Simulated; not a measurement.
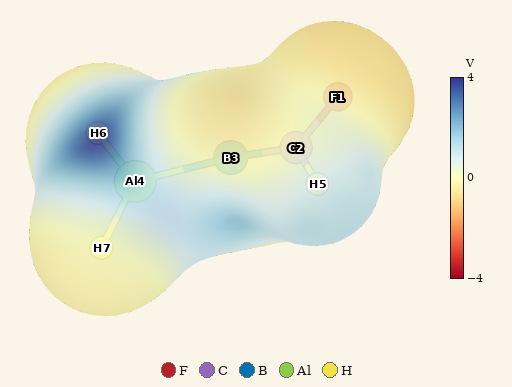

CH3AlBF. The electrostatic potential painted on the density surface at 0.002 e/bohr³, seen at a tilt; red is negative and blue positive.

Geometry: PBE0-D4/def2-TZVP.

Level of theory: RKS PBE0-D4/def2-TZVPP.

Input file:

```
crystal:
  periodic: [false, false, false]
  atoms:
    - {symbol: F, position_ang: [-2.475367, -0.399457, 1.201088]}
    - {symbol: C, position_ang: [-1.633362, -0.485340, 0.164270]}
    - {symbol: B, position_ang: [-0.288282, -0.057526, 0.107895]}
    - {symbol: Al, position_ang: [1.675015, 0.494291, -0.178102]}
    - {symbol: H, position_ang: [-2.090367, -0.947263, -0.713102]}
    - {symbol: H, position_ang: [2.472245, 1.177870, 1.008103]}
    - {symbol: H, position_ang: [2.340120, 0.217426, -1.590152]}
basis:
  gaussian: {orbitals: def2-TZVPP}
hamiltonian: {xc: pbe0, dispersion: d4}
output: {orbitals: {seedname: orbitals}}
```

Run with:

```sh
dft run in.yaml --threads 2 --pin off --events-out ev --progress --plain --max-ram 4352MiB
```

Where is the surface potential most negative and most positive?

The most negative region (about −0.7 V) lies over F1, the most positive (about +3.6 V) over Al4.

Run time: the PBE0-D4/def2-TZVPP run behind this (7 atoms in its input) needed 1.9 s (wall time) on 2 threads of Arm Neoverse V2. The host was shared, and the program was a development build.
